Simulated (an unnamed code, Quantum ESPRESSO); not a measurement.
# Work function of Y(0001), 4 layers, one monolayer of Na on hcp sites, part 2 of 6

How much energy does it take to lift an electron out of Y(0001), 4 layers, one monolayer of Na on hcp sites, and how far do the settings matter?

Quantum ESPRESSO 7.5; plane-wave DFT, PBE, GBRV ultrasoft pseudopotentials; geometry and cross-check by the unnamed code with PAW datasets.

So far. Step 2 (Relaxation with the unnamed code): The relaxation lowers the energy by 3 meV an atom. Held were the atoms numbered 1 and 2; the forces quoted are those on the free ones.

## Step 3: Ground state

The two faces differ, so the slab has a dipole. tefield with eamp = 0 and dipfield cancel the false field of the periodic images; the ramp (emaxpos, eopreg) must lie in the vacuum. pw.x drops all symmetry for this, which costs k-points.

Level of this step: plane-wave DFT, PBE, GBRV ultrasoft pseudopotentials (Quantum ESPRESSO 7.5).

Contents of scf.in:

```
&control
  prefix = 'scf'
  outdir = './out'
  pseudo_dir = './pseudo'
  calculation = 'scf'
  tprnfor = .true.
  tefield = .true.
  dipfield = .true.
/
&system
  ibrav = 0
  nat = 5
  ntyp = 2
  ecutwfc = 40
  ecutrho = 200
  occupations = 'smearing'
  smearing = 'mv'
  degauss = 0.02
  edir = 3
  emaxpos = 0.97
  eopreg = 0.04
  eamp = 0.0
/
&electrons
  conv_thr = 1e-07
  mixing_beta = 0.4
  electron_maxstep = 120
  mixing_mode = 'local-TF'
/
ATOMIC_SPECIES
  Y   88.9058  y_pbe_v1.4.uspp.F.UPF
  Na  22.9898  na_pbe_v1.5.uspp.F.UPF
CELL_PARAMETERS angstrom
  3.64999999999238 0.00000000000000 0.00000000000000
  1.82499999999619 3.16099272380660 0.00000000000000
  0.00000000000000 0.00000000000000 27.60122500000000
ATOMIC_POSITIONS crystal
  Y   0.666666666667 0.666666666667 0.300711290900
  Y   -0.000000000000 -0.000000000000 0.404586209500
  Y   0.666666666667 0.666666666667 0.509317802214
  Y   -0.000000000000 -0.000000000000 0.610541082307
  Na  0.666666666667 0.666666666667 0.718572576377
K_POINTS automatic
  6 6 1 0 0 0
```

On the command line:

```
> OMP_NUM_THREADS=1 mpirun -n 4 pw.x -nk 2 -in scf.in > scf.out
```

The log of the run:

```text
Program PWSCF v.7.5 starts
[citation notice left out]

     Parallel version (MPI & OpenMP), running on       4 processor cores
     Number of MPI processes:                 4
     Threads/MPI process:                     1

     MPI processes distributed on     1 nodes
[...]
Current dimensions of program PWSCF are:
     Max number of different atomic species (ntypx) = 10
     Max number of k-points (npk) =  40000
     Max angular momentum in pseudopotentials (lmaxx) =  4
     Presently no symmetry can be used with electric field

     K-points division:     npool     =       2
     R & G space division:  proc/nbgrp/npool/nimage =       2
     Subspace diagonalization in iterative solution of the eigenvalue problem:
     a serial algorithm will be used

     Parallelization info
     --------------------
     sticks:   dense  smooth     PW     G-vecs:    dense   smooth      PW
     Min         324     258     81                51274    36607    6489
     Max         325     259     82                51309    36612    6498
     Sum         649     517    163               102583    73219   12987

     Using Slab Decomposition

     bravais-lattice index     =            0
     lattice parameter (alat)  =       6.8975  a.u.
     unit-cell volume          =    2149.0243 (a.u.)^3
     number of atoms/cell      =            5
     number of atomic types    =            2
     number of electrons       =        53.00
     number of Kohn-Sham states=           32
     kinetic-energy cutoff     =      40.0000  Ry
     charge density cutoff     =     200.0000  Ry
     scf convergence threshold =      1.0E-07
     mixing beta               =       0.4000
     number of iterations used =            8  local-TF  mixing
     Exchange-correlation=  SLA  PW   PBX  PBC
                           (   1   4   3   4   0   0   0)

     celldm(1)=   6.897500  celldm(2)=   0.000000  celldm(3)=   0.000000
     celldm(4)=   0.000000  celldm(5)=   0.000000  celldm(6)=   0.000000

     crystal axes: (cart. coord. in units of alat)
               a(1) = (   1.000000   0.000000   0.000000 )
               a(2) = (   0.500000   0.866025   0.000000 )
               a(3) = (   0.000000   0.000000   7.561979 )

     reciprocal axes: (cart. coord. in units 2 pi/alat)
               b(1) = (  1.000000 -0.577350  0.000000 )
               b(2) = (  0.000000  1.154701  0.000000 )
               b(3) = (  0.000000  0.000000  0.132241 )

     PseudoPot. # 1 for Y  read from file:
     ./pseudo/y_pbe_v1.4.uspp.F.UPF
     Pseudo is Ultrasoft + core correction, Zval = 11.0
     Generated by new atomic code, or converted to UPF format
     Using radial grid of  885 points,  6 beta functions with:
                l(1) =   0
                l(2) =   0
                l(3) =   1
                l(4) =   1
                l(5) =   2
                l(6) =   2
     Q(r) pseudized with  8 coefficients,  rinner =    1.200   1.200   1.200
                                                       1.200   1.200

     PseudoPot. # 2 for Na read from file:
     ./pseudo/na_pbe_v1.5.uspp.F.UPF
     Pseudo is Ultrasoft, Zval =  9.0
     Generated by new atomic code, or converted to UPF format
     Using radial grid of  819 points,  5 beta functions with:
                l(1) =   0
                l(2) =   0
                l(3) =   1
                l(4) =   1
                l(5) =   2
     Q(r) pseudized with  8 coefficients,  rinner =    1.250   1.250   1.250
                                                       1.250   1.250

     atomic species   valence    mass     pseudopotential
     Y                11.00    88.90580     Y ( 1.00)
     Na                9.00    22.98980     Na( 1.00)

     No symmetry found

   Cartesian axes

     site n.     atom                  positions (alat units)
         1        Y      tau(   1) = (   1.0000000   0.5773503   2.2739726  )
         2        Y      tau(   2) = (   0.0000000   0.0000000   3.0594726  )
         3        Y      tau(   3) = (   1.0000000   0.5773503   3.8514508  )
         4        Y      tau(   4) = (   0.0000000   0.0000000   4.6168991  )
         5        Na     tau(   5) = (   1.0000000   0.5773503   5.4338311  )

     number of k points=    20  Marzari-Vanderbilt smearing, width (Ry)=  0.0200
                       cart. coord. in units 2pi/alat
        k(    1) = (   0.0000000   0.0000000   0.0000000), wk =   0.0555556
        k(    2) = (   0.0000000   0.1924501   0.0000000), wk =   0.1111111
        k(    3) = (   0.0000000   0.3849002   0.0000000), wk =   0.1111111
        k(    4) = (   0.0000000  -0.5773503   0.0000000), wk =   0.0555556
        k(    5) = (   0.1666667  -0.0962250   0.0000000), wk =   0.1111111
        k(    6) = (   0.1666667   0.0962250   0.0000000), wk =   0.1111111
        k(    7) = (   0.1666667   0.2886751   0.0000000), wk =   0.1111111
        k(    8) = (   0.1666667  -0.6735753   0.0000000), wk =   0.1111111
        k(    9) = (   0.1666667  -0.4811252   0.0000000), wk =   0.1111111
        k(   10) = (   0.1666667  -0.2886751   0.0000000), wk =   0.1111111
[...]
k(   20) = (  -0.5000000  -0.2886751   0.0000000), wk =   0.0555556

     Dense  grid:   102583 G-vectors     FFT dimensions: (  32,  32, 240)

     Smooth grid:    73219 G-vectors     FFT dimensions: (  27,  27, 216)

     Initial potential from superposition of free atoms

     starting charge      52.9758, renormalised to      53.0000

     negative rho (up, down):  4.037E-04 0.000E+00

     Adding external electric field

     Computed dipole along edir(3) :
        Dipole                0.0299 Ry au,          0.0761 Debye
        Dipole field          0.0002 Ry au,

        Potential amp.       -0.0175 Ry
        Total length         50.0724 bohr

     Starting wfcs are   57 randomized atomic wfcs

     Self-consistent Calculation

     iteration #  1     ecut=    40.00 Ry     beta= 0.40
     Davidson diagonalization with overlap
     ethr =  1.00E-02,  avg # of iterations =  2.0

     negative rho (up, down):  5.282E-07 0.000E+00

     Adding external electric field

     Computed dipole along edir(3) :
        Dipole                0.0282 Ry au,          0.0717 Debye
        Dipole field          0.0002 Ry au,

        Potential amp.       -0.0165 Ry
[...]
Dipole                0.1670 Ry au,          0.4245 Debye
[...]
total energy              =    -466.53417991 Ry
     estimated scf accuracy    <       0.00716837 Ry

     iteration # 14     ecut=    40.00 Ry     beta= 0.40
[...]
Dipole                0.1119 Ry au,          0.2845 Debye
[...]
total energy              =    -466.53450115 Ry
     estimated scf accuracy    <       0.00281592 Ry

[...]
iteration # 18     ecut=    40.00 Ry     beta= 0.40
[...]
negative rho (up, down):  7.624E-05 0.000E+00

[...]
Dipole                0.1041 Ry au,          0.2647 Debye
[...]
total energy              =    -466.53439345 Ry
     estimated scf accuracy    <       0.00023909 Ry

     iteration # 19     ecut=    40.00 Ry     beta= 0.40
[...]
negative rho (up, down):  6.747E-05 0.000E+00

[...]
Dipole                0.1090 Ry au,          0.2770 Debye
[...]
total energy              =    -466.53438978 Ry
     estimated scf accuracy    <       0.00241073 Ry

     iteration # 20     ecut=    40.00 Ry     beta= 0.40
[...]
negative rho (up, down):  4.312E-05 0.000E+00

[...]
Dipole                0.1127 Ry au,          0.2865 Debye
[...]
total energy              =    -466.53442678 Ry
     estimated scf accuracy    <       0.00007564 Ry

     iteration # 21     ecut=    40.00 Ry     beta= 0.40
[...]
negative rho (up, down):  9.602E-05 0.000E+00

[...]
Dipole                0.1139 Ry au,          0.2896 Debye
[...]
total energy              =    -466.53443454 Ry
     estimated scf accuracy    <       0.00000549 Ry

     iteration # 22     ecut=    40.00 Ry     beta= 0.40
[...]
negative rho (up, down):  8.961E-05 0.000E+00

[...]
Dipole                0.1138 Ry au,          0.2893 Debye
[...]
total energy              =    -466.53443580 Ry
     estimated scf accuracy    <       0.00000643 Ry

     iteration # 23     ecut=    40.00 Ry     beta= 0.40
[...]
negative rho (up, down):  1.459E-04 0.000E+00

[...]
Dipole                0.1135 Ry au,          0.2885 Debye
[...]
total energy              =    -466.53443568 Ry
     estimated scf accuracy    <       0.00000169 Ry

     iteration # 24     ecut=    40.00 Ry     beta= 0.40
[...]
negative rho (up, down):  1.543E-04 0.000E+00

[...]
Dipole                0.1138 Ry au,          0.2892 Debye
[...]
total energy              =    -466.53443582 Ry
     estimated scf accuracy    <       0.00000056 Ry

     iteration # 25     ecut=    40.00 Ry     beta= 0.40
[...]
negative rho (up, down):  1.648E-04 0.000E+00

[...]
Dipole                0.1148 Ry au,          0.2917 Debye
[...]
End of self-consistent calculation

          k = 0.0000 0.0000 0.0000 (  9063 PWs)   bands (ev):

   -50.0568 -40.2915 -40.0470 -39.7589 -39.7044 -21.9957 -21.9591 -21.9591
   -20.3690 -20.1474 -20.0609 -20.0609 -19.8375 -19.8359 -19.8359 -19.5755
   -19.5615 -19.5615 -19.5088 -19.5088  -1.5565  -0.9946  -0.1842   0.6278
     1.1400   3.0232   3.2425   3.6091   4.0342   4.4258   4.4261   4.5446

          k = 0.0000 0.1925 0.0000 (  9124 PWs)   bands (ev):

   -50.0564 -40.2830 -40.0382 -39.7494 -39.6972 -21.9944 -21.9680 -21.9612
   -20.3511 -20.1561 -20.1249 -20.0823 -19.9378 -19.8581 -19.8240 -19.6612
   -19.5884 -19.5857 -19.5679 -19.5261  -1.0037  -0.4695   0.2973   1.0917
     1.5978   2.9948   3.1779   3.3455   3.7628   3.8368   3.9787   4.3017

          k = 0.0000 0.3849 0.0000 (  9184 PWs)   bands (ev):

   -50.0555 -40.2660 -40.0206 -39.7301 -39.6832 -21.9918 -21.9856 -21.9655
   -20.3387 -20.3145 -20.1278 -20.1249 -20.0804 -19.9021 -19.8585 -19.8173
   -19.6898 -19.6328 -19.5935 -19.5616   0.3182   0.7054   1.2383   1.8014
     2.2146   2.5363   2.8192   3.0360   3.2388   3.6444   3.9985   4.2207

          k = 0.0000-0.5774 0.0000 (  9186 PWs)   bands (ev):

   -50.0551 -40.2575 -40.0118 -39.7203 -39.6762 -21.9944 -21.9904 -21.9676
   -20.4228 -20.3036 -20.2103 -20.1459 -20.0823 -19.9239 -19.9166 -19.8691
   -19.6928 -19.6557 -19.6180 -19.5795   1.1894   1.2757   1.4991   1.6477
     2.2527   2.5817   2.7470   2.9874   3.4220   3.8837   4.1878   4.3330

          k = 0.1667-0.0962 0.0000 (  9124 PWs)   bands (ev):

   -50.0564 -40.2830 -40.0382 -39.7494 -39.6972 -21.9944 -21.9680 -21.9612
   -20.3511 -20.1561 -20.1249 -20.0823 -19.9378 -19.8581 -19.8240 -19.6612
   -19.5884 -19.5857 -19.5679 -19.5261  -1.0037  -0.4695   0.2973   1.0917
     1.5978   2.9948   3.1779   3.3455   3.7628   3.8368   3.9787   4.3017

          k = 0.1667 0.0962 0.0000 (  9124 PWs)   bands (ev):

   -50.0564 -40.2830 -40.0382 -39.7494 -39.6972 -21.9944 -21.9680 -21.9612
   -20.3511 -20.1561 -20.1249 -20.0823 -19.9378 -19.8581 -19.8240 -19.6612
   -19.5884 -19.5857 -19.5679 -19.5261  -1.0037  -0.4695   0.2973   1.0917
     1.5978   2.9948   3.1779   3.3455   3.7628   3.8368   3.9787   4.3017

[...]
the Fermi energy is     2.8815 ev

!    total energy              =    -466.53443579 Ry
     estimated scf accuracy    <       0.00000006 Ry
     smearing contrib. (-TS)   =      -0.00321754 Ry
     internal energy E=F+TS    =    -466.53121825 Ry

     The total energy is F=E-TS. E is the sum of the following terms:
     one-electron contribution =   -2014.73930098 Ry
     hartree contribution      =    1007.99322918 Ry
     xc contribution           =    -123.54110095 Ry
     ewald contribution        =     663.75587748 Ry
     electric field correction =       0.00007702 Ry

     convergence has been achieved in  25 iterations

     negative rho (up, down):  1.648E-04 0.000E+00

     Forces acting on atoms (cartesian axes, Ry/au):

     atom    1 type  1   force =     0.00000009    0.00000299    0.00638048
     atom    2 type  1   force =     0.00000201   -0.00000149   -0.00566442
     atom    3 type  1   force =    -0.00000389    0.00000094   -0.00002945
     atom    4 type  1   force =     0.00000248   -0.00000366   -0.00075183
     atom    5 type  2   force =    -0.00000068    0.00000121    0.00006522

     Total force =     0.008565     Total SCF correction =     0.000680

[...]
=------------------------------------------------------------------------------=
   JOB DONE.
=------------------------------------------------------------------------------=
[key lines of the parts left out:]
Dipole field          0.0007 Ry au,
```

Numbers from this step:

```
free energy             : -6347.5244 eV
Fermi energy            : 2.881 eV
dipole along the normal : 0.06073 e·Å
```

The run needed 25 iterations to bring the estimated error under 1e-07 Ry; the largest force on any atom, held or free, is 0.16 eV/Å.

## Step 4: Potential by pp.x

The vacuum level is read from the electrostatic potential (plot_num = 11), averaged over planes.

Contents of pot.in:

```
&inputpp
  prefix = 'scf'
  outdir = './out'
  filplot = 'pot.dat'
  plot_num = 11
/
```

On the command line:

```
> OMP_NUM_THREADS=1 mpirun -n 4 pp.x -in pot.in > pot.out
```

The log of the run:

```text
[banner, memory and clock lines left out]
Program POST-PROC v.7.5 starts

          URL

     ./out/scf.save/

     IMPORTANT: XC functional enforced from input :
     Exchange-correlation= PBE
                           (   1   4   3   4   0   0   0)
     Any further DFT definition will be discarded
     Please, verify this is what you really want

     negative rho (up, down):  1.648E-04 0.000E+00

     Adding external electric field

     Computed dipole along edir(3) :
        Dipole                0.1148 Ry au,          0.2917 Debye
        Dipole field          0.0007 Ry au,

        Potential amp.       -0.0672 Ry
        Total length         50.0724 bohr

     Calling punch_plot, plot_num =  11

     Adding external electric field

     Computed dipole along edir(3) :
        Dipole                0.1148 Ry au,          0.2917 Debye
        Dipole field          0.0007 Ry au,

        Potential amp.       -0.0672 Ry
        Total length         50.0724 bohr

     Writing data to file  pot.dat
     Message from routine chdens:
     namelist plot not found or invalid, exiting
```

Numbers from this step:

| Item | Value |
| --- | --- |
| work function of the upper face | 2.354 eV |
| slope of the potential above | 0.001860 eV/Å |
| upper vacuum line continued to the top atoms, over the Fermi level | 2.344 eV |
| work function of the lower face | 3.306 eV |
| slope of the potential below | -0.001890 eV/Å |
| lower vacuum line continued to the bottom atoms, over the Fermi level | 3.295 eV |

The potential energy, planar mean oscillates, so the rows of the table below give means over windows of 2.88 Å about each position, cut where the curve ends. Its maxima inside the range that stand out by 2 % of the span (Å: eV): 9.8: 0.944, 12.7: 0.791, 15.4: 0.580, 19.8: 25.6. Its minima: 8.3: -20.4, 11.2: -20.0, 14.0: -20.0, 16.9: -20.1, 20.6: -0.0956.

Electrostatic potential energy of an electron, with the sawtooth; zero at the Fermi level. Table of potential energy, planar mean by z; means over each step:

```
z (Å)  potential energy, planar mean (eV)
 1.44                                3.30
 4.32                                3.26
 7.20                               -5.28
10.08                               -7.35
12.96                               -7.30
15.84                               -7.86
18.72                                5.44
21.60                                2.47
24.48                                2.35
27.36                                2.50
```

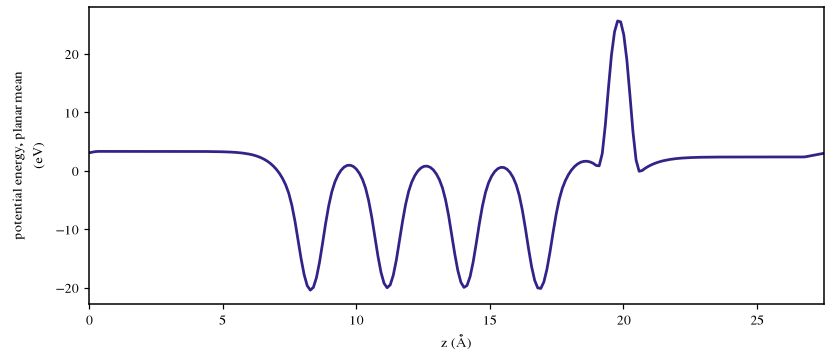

Potential energy, planar mean against z.

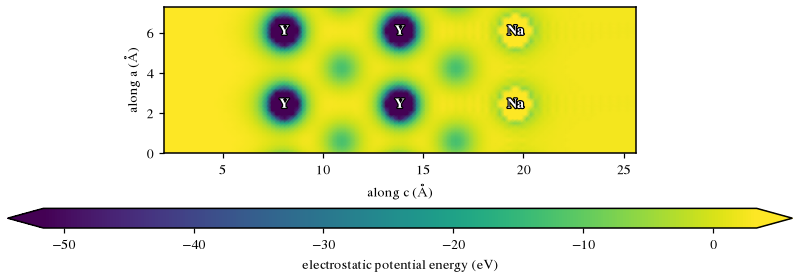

Electrostatic potential energy in the ca plane at fractional y = 0.667, with atoms of Y and Na within 0.2 Å of it. With pseudopotentials it is smooth inside the atoms' cores, unlike the true potential. The far vacuum is left out of the map.

The vacuum is flat to 1.9 meV/Å, so its level is well defined. Inside the slab the curve depends on the local part of the pseudopotentials; only the vacuum level has a meaning of its own.

## Step 5: Macroscopic average

A running mean over one period damps the atomic wiggles and leaves the mean of this pseudopotential's potential.

Contents of avg.in:

```
1
pot.dat
1.0
385
3
5.4179865288
```

On the command line:

```
> OMP_NUM_THREADS=1 average.x < avg.in > avg.out
```

The log of the run:

```text
[banner, memory and clock lines left out]
Program AVERAGE v.7.5 starts

          URL

     Reading header from file  pot.dat
     Reading data from file  pot.dat
     Output written to file avg.dat

[...]
```

The potential energy (planar mean) oscillates, so the rows of the table below give means over windows of 2.87 Å about each position, cut where the curve ends. Its maxima inside the range that stand out by 2 % of the span (Å: eV): 9.8: 0.957, 12.6: 0.803, 15.5: 0.591, 19.9: 25.7. Its minima: 8.3: -20.4, 11.2: -20.0, 14.1: -20.0, 16.8: -20.2, 20.6: -0.142.

Electrostatic potential energy of an electron, with the sawtooth; zero at the Fermi level; window 2.8671 Å. Table of potential energy by z; means over each step:

```
z (Å)  planar mean (eV)  running mean (eV)
 1.44              3.30               3.23
 4.30              3.26               3.17
 7.17             -5.13              -3.80
10.04             -7.33              -7.38
12.91             -7.26              -7.32
15.78             -7.87              -7.68
18.65              4.75               1.95
21.52              2.85               4.35
24.39              2.35               2.34
27.26              2.50               2.62
```

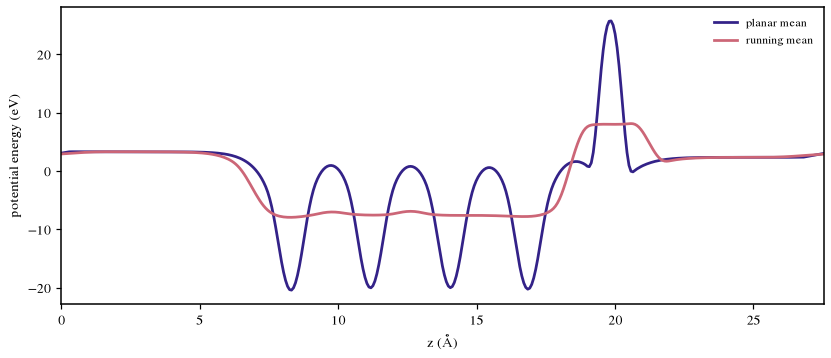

Potential energy against z.

Where the running mean is not flat inside, average.x's window, rounded to the grid, doesn't match the spacings there.

(Part 2 of 6 ends here.)

[Logs are printed without paths, hosts, clocks, repeated set-up lines and the standing remarks that a program may print on its own settings, such as how far it seeks lower states.]

[Hosts, paths, dates, database ids (printed as entryN), source tags and the programs' standing remarks are cut or masked in the printed files.]

[Maps of the electrostatic potential energy from the unnamed code leave out the sawtooth potential of an applied field or a dipole correction, so their vacuum need not be flat; planar profiles and work functions include it.]
